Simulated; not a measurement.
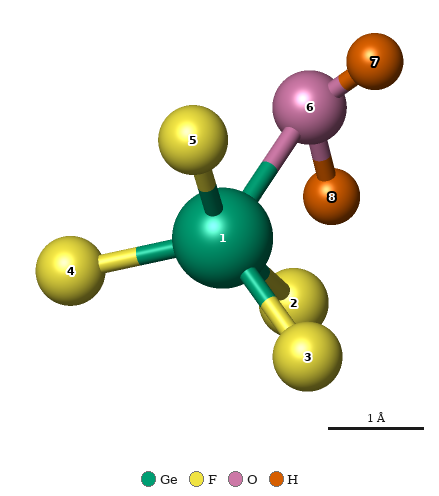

Fig. 1: The structure as given in the input (ball-and-stick view, seen at a tilt; atoms are numbered from 1 in the order of the input). Sticks mark near contacts.

## Run report: GeH2OF4, molecular dynamics (part 1 of 3)

System: GeH2OF4.
Method: RKS PBE/def2-SVP.

It belongs to a series of runs on one base structure; here: dynamics from the highest image of the converged band. Figures and captions count atoms from 1; the log counts them from 0 in places.

Input file
```yaml
crystal:
  periodic: [false, false, false]
  atoms:
    - { symbol: Ge, position_ang: [-0.306478, 0.07543, -0.144878] }
    - { symbol: F, position_ang: [-0.223237, 0.747275, 1.747372] }
    - { symbol: F, position_ang: [1.183368, -0.757717, 0.151578] }
    - { symbol: F, position_ang: [-0.249304, 1.697701, -0.731312] }
    - { symbol: F, position_ang: [-0.821822, -0.796417, -1.567922] }
    - { symbol: O, position_ang: [-1.881361, -0.384025, 0.83895] }
    - { symbol: H, position_ang: [-2.130338, -1.329788, 0.824379] }
    - { symbol: H, position_ang: [-1.233026, 0.117839, 1.712931] }
basis:
  gaussian: { orbitals: def2-SVP }
hamiltonian:
  xc: pbe
md:
  timestep: 0.5
  n_steps: 200
  ensemble: nve
  temperature: 100.0
  initial_velocities: maxwell_boltzmann
  seed: 2307
```

Run on 2 threads of Intel Xeon (Granite Rapids), 64 GiB of memory available, shared host.

Command:
```bash
dft run input.yaml --threads 2 --pin off --max-ram 3072MiB --backend cpu --events-out ev --progress --plain --runs-dir out
```

The program's output
```
Engine: dft, x86_64-unknown-linux-gnu
Functional definition: PBE
  parameter kappa = 0.804
  parameter beta = 0.06672455060314922
  exchange = pbe_x(kappa = kappa, mu = beta*pi^2/3)
  correlation = pbe_c(beta = beta)
1202 factors; their error is unknown
mean field evaluation 1: about -69421.3810 eV, gradient 7.7e1 eV
mean field evaluation 2: about -69394.3579 eV, gradient 1.5e2 eV
mean field evaluation 4: about -69430.4233 eV, gradient 9.1e0 eV
mean field evaluation 8: about -69430.5577 eV, gradient 1.9e-1 eV
mean field evaluation 16: about -69430.4798 eV, gradient 3.8e-4 eV
mean field -69430.47981063 eV, -2551.5230713712 hartree, gradient 3.4e-5 eV, S^2 0.000000; 0 other end points of the search recorded, 0 dependent functions left out
the calculation of the forces begins
reference -69430.47983968 eV, -2551.5230724388 hartree; 39, 39 occupied and 73, 73 virtual orbitals, 1202 factors
md step     0: t =     0.00 fs  T =   100.0 K  F+E_penalty+E_count = -69430.47981063 eV  E_kin = 0.077556 eV  conserved = -69430.40225463 eV  (28 SCF iters)
these checks for a lower state are left out or cut short: starts, cluster_reference, orbital_swaps, neighbouring_geometries, increment
1202 factors; their error is unknown
mean field -69430.47813165 eV, -2551.5230096697 hartree, gradient 1.9e-5 eV, S^2 0.000000; 0 other end points of the search recorded, 0 dependent functions left out
the calculation of the forces begins
reference -69430.47816071 eV, -2551.5230107378 hartree; 39, 39 occupied and 73, 73 virtual orbitals, 1202 factors
md step     1: t =     0.50 fs  T =    97.9 K  F+E_penalty+E_count = -69430.47813165 eV  E_kin = 0.075911 eV  conserved = -69430.40222083 eV  (31 SCF iters)
[... from here on the SCF iterations and repeated set-up lines of each step are left out, up to the last step ...]
md step     2: t =     1.00 fs  T =    92.4 K  F+E_penalty+E_count = -69430.47377900 eV  E_kin = 0.071670 eV  conserved = -69430.40210895 eV  (31 SCF iters)
md step     3: t =     1.50 fs  T =    85.8 K  F+E_penalty+E_count = -69430.46851500 eV  E_kin = 0.066543 eV  conserved = -69430.40197172 eV  (31 SCF iters)
md step     4: t =     2.00 fs  T =    80.7 K  F+E_penalty+E_count = -69430.46446195 eV  E_kin = 0.062577 eV  conserved = -69430.40188529 eV  (31 SCF iters)
md step     5: t =     2.50 fs  T =    78.7 K  F+E_penalty+E_count = -69430.46294664 eV  E_kin = 0.061046 eV  conserved = -69430.40190030 eV  (31 SCF iters)
md step     6: t =     3.00 fs  T =    79.6 K  F+E_penalty+E_count = -69430.46374179 eV  E_kin = 0.061737 eV  conserved = -69430.40200497 eV  (31 SCF iters)
md step     7: t =     3.50 fs  T =    81.4 K  F+E_penalty+E_count = -69430.46524345 eV  E_kin = 0.063110 eV  conserved = -69430.40213365 eV  (31 SCF iters)
md step     8: t =     4.00 fs  T =    81.5 K  F+E_penalty+E_count = -69430.46545490 eV  E_kin = 0.063241 eV  conserved = -69430.40221420 eV  (31 SCF iters)
md step     9: t =     4.50 fs  T =    78.5 K  F+E_penalty+E_count = -69430.46309258 eV  E_kin = 0.060883 eV  conserved = -69430.40220996 eV  (31 SCF iters)
md step    10: t =     5.00 fs  T =    72.3 K  F+E_penalty+E_count = -69430.45816955 eV  E_kin = 0.056038 eV  conserved = -69430.40213141 eV  (31 SCF iters)
md step    11: t =     5.50 fs  T =    64.3 K  F+E_penalty+E_count = -69430.45186482 eV  E_kin = 0.049846 eV  conserved = -69430.40201906 eV  (31 SCF iters)
md step    12: t =     6.00 fs  T =    56.7 K  F+E_penalty+E_count = -69430.44591002 eV  E_kin = 0.043990 eV  conserved = -69430.40191966 eV  (31 SCF iters)
md step    13: t =     6.50 fs  T =    51.6 K  F+E_penalty+E_count = -69430.44185531 eV  E_kin = 0.039986 eV  conserved = -69430.40186886 eV  (23 SCF iters)
md step    14: t =     7.00 fs  T =    49.8 K  F+E_penalty+E_count = -69430.44049544 eV  E_kin = 0.038612 eV  conserved = -69430.40188364 eV  (23 SCF iters)
md step    15: t =     7.50 fs  T =    51.1 K  F+E_penalty+E_count = -69430.44159854 eV  E_kin = 0.039640 eV  conserved = -69430.40195895 eV  (31 SCF iters)
md step    16: t =     8.00 fs  T =    54.1 K  F+E_penalty+E_count = -69430.44398899 eV  E_kin = 0.041921 eV  conserved = -69430.40206823 eV  (31 SCF iters)
md step    17: t =     8.50 fs  T =    56.5 K  F+E_penalty+E_count = -69430.44597342 eV  E_kin = 0.043805 eV  conserved = -69430.40216875 eV  (31 SCF iters)
md step    18: t =     9.00 fs  T =    56.5 K  F+E_penalty+E_count = -69430.44602209 eV  E_kin = 0.043809 eV  conserved = -69430.40221327 eV  (29 SCF iters)
md step    19: t =     9.50 fs  T =    53.3 K  F+E_penalty+E_count = -69430.44349962 eV  E_kin = 0.041328 eV  conserved = -69430.40217197 eV  (31 SCF iters)
md step    20: t =    10.00 fs  T =    47.8 K  F+E_penalty+E_count = -69430.43910119 eV  E_kin = 0.037045 eV  conserved = -69430.40205614 eV  (31 SCF iters)
md step    21: t =    10.50 fs  T =    42.2 K  F+E_penalty+E_count = -69430.43464737 eV  E_kin = 0.032723 eV  conserved = -69430.40192436 eV  (31 SCF iters)
md step    22: t =    11.00 fs  T =    39.1 K  F+E_penalty+E_count = -69430.43217302 eV  E_kin = 0.030319 eV  conserved = -69430.40185408 eV  (31 SCF iters)
md step    23: t =    11.50 fs  T =    39.8 K  F+E_penalty+E_count = -69430.43275401 eV  E_kin = 0.030864 eV  conserved = -69430.40189022 eV  (31 SCF iters)
md step    24: t =    12.00 fs  T =    43.6 K  F+E_penalty+E_count = -69430.43583585 eV  E_kin = 0.033824 eV  conserved = -69430.40201140 eV  (31 SCF iters)
md step    25: t =    12.50 fs  T =    48.2 K  F+E_penalty+E_count = -69430.43955311 eV  E_kin = 0.037407 eV  conserved = -69430.40214603 eV  (31 SCF iters)
md step    26: t =    13.00 fs  T =    51.0 K  F+E_penalty+E_count = -69430.44180652 eV  E_kin = 0.039584 eV  conserved = -69430.40222276 eV  (31 SCF iters)
md step    27: t =    13.50 fs  T =    50.5 K  F+E_penalty+E_count = -69430.44135901 eV  E_kin = 0.039148 eV  conserved = -69430.40221104 eV  (31 SCF iters)
md step    28: t =    14.00 fs  T =    46.7 K  F+E_penalty+E_count = -69430.43833145 eV  E_kin = 0.036205 eV  conserved = -69430.40212671 eV  (31 SCF iters)
md step    29: t =    14.50 fs  T =    41.2 K  F+E_penalty+E_count = -69430.43398125 eV  E_kin = 0.031966 eV  conserved = -69430.40201477 eV  (31 SCF iters)
md step    30: t =    15.00 fs  T =    36.2 K  F+E_penalty+E_count = -69430.43003204 eV  E_kin = 0.028111 eV  conserved = -69430.40192142 eV  (31 SCF iters)
md step    31: t =    15.50 fs  T =    33.6 K  F+E_penalty+E_count = -69430.42793847 eV  E_kin = 0.026058 eV  conserved = -69430.40188019 eV  (31 SCF iters)
md step    32: t =    16.00 fs  T =    34.1 K  F+E_penalty+E_count = -69430.42834447 eV  E_kin = 0.026440 eV  conserved = -69430.40190496 eV  (31 SCF iters)
md step    33: t =    16.50 fs  T =    37.2 K  F+E_penalty+E_count = -69430.43086374 eV  E_kin = 0.028877 eV  conserved = -69430.40198645 eV  (31 SCF iters)
md step    34: t =    17.00 fs  T =    41.4 K  F+E_penalty+E_count = -69430.43422439 eV  E_kin = 0.032129 eV  conserved = -69430.40209516 eV  (31 SCF iters)
md step    35: t =    17.50 fs  T =    44.6 K  F+E_penalty+E_count = -69430.43674766 eV  E_kin = 0.034561 eV  conserved = -69430.40218616 eV  (31 SCF iters)
md step    36: t =    18.00 fs  T =    44.9 K  F+E_penalty+E_count = -69430.43705869 eV  E_kin = 0.034845 eV  conserved = -69430.40221359 eV  (31 SCF iters)
md step    37: t =    18.50 fs  T =    42.1 K  F+E_penalty+E_count = -69430.43479230 eV  E_kin = 0.032639 eV  conserved = -69430.40215338 eV  (29 SCF iters)
md step    38: t =    19.00 fs  T =    37.3 K  F+E_penalty+E_count = -69430.43093645 eV  E_kin = 0.028911 eV  conserved = -69430.40202563 eV  (31 SCF iters)
md step    39: t =    19.50 fs  T =    33.0 K  F+E_penalty+E_count = -69430.42749271 eV  E_kin = 0.025597 eV  conserved = -69430.40189543 eV  (31 SCF iters)
md step    40: t =    20.00 fs  T =    31.8 K  F+E_penalty+E_count = -69430.42646937 eV  E_kin = 0.024631 eV  conserved = -69430.40183880 eV  (23 SCF iters)
md step    41: t =    20.50 fs  T =    34.6 K  F+E_penalty+E_count = -69430.42873371 eV  E_kin = 0.026842 eV  conserved = -69430.40189127 eV  (23 SCF iters)
md step    42: t =    21.00 fs  T =    40.6 K  F+E_penalty+E_count = -69430.43348529 eV  E_kin = 0.031465 eV  conserved = -69430.40202015 eV  (31 SCF iters)
md step    43: t =    21.50 fs  T =    47.2 K  F+E_penalty+E_count = -69430.43873737 eV  E_kin = 0.036587 eV  conserved = -69430.40215064 eV  (31 SCF iters)
md step    44: t =    22.00 fs  T =    51.9 K  F+E_penalty+E_count = -69430.44244992 eV  E_kin = 0.040234 eV  conserved = -69430.40221603 eV  (31 SCF iters)
md step    45: t =    22.50 fs  T =    53.3 K  F+E_penalty+E_count = -69430.44355937 eV  E_kin = 0.041366 eV  conserved = -69430.40219372 eV  (31 SCF iters)
md step    46: t =    23.00 fs  T =    51.9 K  F+E_penalty+E_count = -69430.44235620 eV  E_kin = 0.040250 eV  conserved = -69430.40210574 eV  (31 SCF iters)
md step    47: t =    23.50 fs  T =    49.2 K  F+E_penalty+E_count = -69430.44017221 eV  E_kin = 0.038175 eV  conserved = -69430.40199715 eV  (31 SCF iters)
md step    48: t =    24.00 fs  T =    47.4 K  F+E_penalty+E_count = -69430.43868817 eV  E_kin = 0.036775 eV  conserved = -69430.40191281 eV  (31 SCF iters)
md step    49: t =    24.50 fs  T =    48.1 K  F+E_penalty+E_count = -69430.43922141 eV  E_kin = 0.037338 eV  conserved = -69430.40188358 eV  (31 SCF iters)
md step    50: t =    25.00 fs  T =    52.0 K  F+E_penalty+E_count = -69430.44223129 eV  E_kin = 0.040312 eV  conserved = -69430.40191938 eV  (30 SCF iters)
md step    51: t =    25.50 fs  T =    58.2 K  F+E_penalty+E_count = -69430.44715404 eV  E_kin = 0.045145 eV  conserved = -69430.40200871 eV  (31 SCF iters)
md step    52: t =    26.00 fs  T =    65.1 K  F+E_penalty+E_count = -69430.45258974 eV  E_kin = 0.050470 eV  conserved = -69430.40211990 eV  (31 SCF iters)
md step    53: t =    26.50 fs  T =    70.4 K  F+E_penalty+E_count = -69430.45681140 eV  E_kin = 0.054604 eV  conserved = -69430.40220771 eV  (31 SCF iters)
md step    54: t =    27.00 fs  T =    72.5 K  F+E_penalty+E_count = -69430.45847978 eV  E_kin = 0.056252 eV  conserved = -69430.40222805 eV  (31 SCF iters)
md step    55: t =    27.50 fs  T =    71.1 K  F+E_penalty+E_count = -69430.45731929 eV  E_kin = 0.055158 eV  conserved = -69430.40216103 eV  (30 SCF iters)
md step    56: t =    28.00 fs  T =    67.5 K  F+E_penalty+E_count = -69430.45439934 eV  E_kin = 0.052368 eV  conserved = -69430.40203125 eV  (31 SCF iters)
md step    57: t =    28.50 fs  T =    64.2 K  F+E_penalty+E_count = -69430.45173056 eV  E_kin = 0.049825 eV  conserved = -69430.40190550 eV  (29 SCF iters)
md step    58: t =    29.00 fs  T =    63.7 K  F+E_penalty+E_count = -69430.45124008 eV  E_kin = 0.049384 eV  conserved = -69430.40185614 eV  (31 SCF iters)
md step    59: t =    29.50 fs  T =    66.8 K  F+E_penalty+E_count = -69430.45368224 eV  E_kin = 0.051771 eV  conserved = -69430.40191150 eV  (30 SCF iters)
md step    60: t =    30.00 fs  T =    72.4 K  F+E_penalty+E_count = -69430.45821548 eV  E_kin = 0.056181 eV  conserved = -69430.40203482 eV  (30 SCF iters)
md step    61: t =    30.50 fs  T =    78.4 K  F+E_penalty+E_count = -69430.46295104 eV  E_kin = 0.060799 eV  conserved = -69430.40215240 eV  (30 SCF iters)
md step    62: t =    31.00 fs  T =    82.4 K  F+E_penalty+E_count = -69430.46606935 eV  E_kin = 0.063867 eV  conserved = -69430.40220192 eV  (30 SCF iters)
md step    63: t =    31.50 fs  T =    83.3 K  F+E_penalty+E_count = -69430.46677039 eV  E_kin = 0.064604 eV  conserved = -69430.40216677 eV  (30 SCF iters)
md step    64: t =    32.00 fs  T =    81.9 K  F+E_penalty+E_count = -69430.46556098 eV  E_kin = 0.063489 eV  conserved = -69430.40207227 eV  (30 SCF iters)
md step    65: t =    32.50 fs  T =    79.8 K  F+E_penalty+E_count = -69430.46389047 eV  E_kin = 0.061927 eV  conserved = -69430.40196377 eV  (30 SCF iters)
md step    66: t =    33.00 fs  T =    79.4 K  F+E_penalty+E_count = -69430.46345034 eV  E_kin = 0.061565 eV  conserved = -69430.40188493 eV  (30 SCF iters)
md step    67: t =    33.50 fs  T =    82.0 K  F+E_penalty+E_count = -69430.46548203 eV  E_kin = 0.063617 eV  conserved = -69430.40186460 eV  (30 SCF iters)
md step    68: t =    34.00 fs  T =    88.2 K  F+E_penalty+E_count = -69430.47031522 eV  E_kin = 0.068405 eV  conserved = -69430.40191061 eV  (30 SCF iters)
md step    69: t =    34.50 fs  T =    97.0 K  F+E_penalty+E_count = -69430.47723946 eV  E_kin = 0.075230 eV  conserved = -69430.40200933 eV  (30 SCF iters)
md step    70: t =    35.00 fs  T =   106.5 K  F+E_penalty+E_count = -69430.48472912 eV  E_kin = 0.082603 eV  conserved = -69430.40212657 eV  (30 SCF iters)
md step    71: t =    35.50 fs  T =   114.5 K  F+E_penalty+E_count = -69430.49098968 eV  E_kin = 0.088774 eV  conserved = -69430.40221559 eV  (30 SCF iters)
md step    72: t =    36.00 fs  T =   119.2 K  F+E_penalty+E_count = -69430.49469593 eV  E_kin = 0.092464 eV  conserved = -69430.40223235 eV  (30 SCF iters)
md step    73: t =    36.50 fs  T =   120.6 K  F+E_penalty+E_count = -69430.49566298 eV  E_kin = 0.093503 eV  conserved = -69430.40215965 eV  (30 SCF iters)
md step    74: t =    37.00 fs  T =   120.0 K  F+E_penalty+E_count = -69430.49508229 eV  E_kin = 0.093056 eV  conserved = -69430.40202636 eV  (30 SCF iters)
md step    75: t =    37.50 fs  T =   120.1 K  F+E_penalty+E_count = -69430.49504735 eV  E_kin = 0.093145 eV  conserved = -69430.40190284 eV  (30 SCF iters)
md step    76: t =    38.00 fs  T =   123.3 K  F+E_penalty+E_count = -69430.49747439 eV  E_kin = 0.095614 eV  conserved = -69430.40186080 eV  (30 SCF iters)
md step    77: t =    38.50 fs  T =   130.4 K  F+E_penalty+E_count = -69430.50301894 eV  E_kin = 0.101095 eV  conserved = -69430.40192441 eV  (28 SCF iters)
md step    78: t =    39.00 fs  T =   140.1 K  F+E_penalty+E_count = -69430.51071216 eV  E_kin = 0.108659 eV  conserved = -69430.40205318 eV  (30 SCF iters)
md step    79: t =    39.50 fs  T =   150.1 K  F+E_penalty+E_count = -69430.51856584 eV  E_kin = 0.116393 eV  conserved = -69430.40217299 eV  (30 SCF iters)
md step    80: t =    40.00 fs  T =   157.9 K  F+E_penalty+E_count = -69430.52469442 eV  E_kin = 0.122469 eV  conserved = -69430.40222589 eV  (30 SCF iters)
md step    81: t =    40.50 fs  T =   162.5 K  F+E_penalty+E_count = -69430.52821796 eV  E_kin = 0.126020 eV  conserved = -69430.40219814 eV  (30 SCF iters)
md step    82: t =    41.00 fs  T =   164.3 K  F+E_penalty+E_count = -69430.52950789 eV  E_kin = 0.127393 eV  conserved = -69430.40211536 eV  (30 SCF iters)
md step    83: t =    41.50 fs  T =   164.8 K  F+E_penalty+E_count = -69430.52982067 eV  E_kin = 0.127802 eV  conserved = -69430.40201905 eV  (30 SCF iters)
md step    84: t =    42.00 fs  T =   165.9 K  F+E_penalty+E_count = -69430.53064712 eV  E_kin = 0.128699 eV  conserved = -69430.40194854 eV  (29 SCF iters)
md step    85: t =    42.50 fs  T =   169.1 K  F+E_penalty+E_count = -69430.53308957 eV  E_kin = 0.131161 eV  conserved = -69430.40192852 eV  (30 SCF iters)
md step    86: t =    43.00 fs  T =   174.7 K  F+E_penalty+E_count = -69430.53746431 eV  E_kin = 0.135500 eV  conserved = -69430.40196468 eV  (31 SCF iters)
md step    87: t =    43.50 fs  T =   182.0 K  F+E_penalty+E_count = -69430.54320736 eV  E_kin = 0.141163 eV  conserved = -69430.40204467 eV  (31 SCF iters)
md step    88: t =    44.00 fs  T =   189.5 K  F+E_penalty+E_count = -69430.54908875 eV  E_kin = 0.146953 eV  conserved = -69430.40213561 eV  (31 SCF iters)
md step    89: t =    44.50 fs  T =   195.4 K  F+E_penalty+E_count = -69430.55371403 eV  E_kin = 0.151517 eV  conserved = -69430.40219737 eV  (31 SCF iters)
```

Time and hardware: the PBE/def2-SVP dynamics run behind this (8 atoms in its input) needed 3.5 min of wall time on 2 threads of Intel Xeon 6975P-C (Granite Rapids). The machine was shared, and the program was a development build.
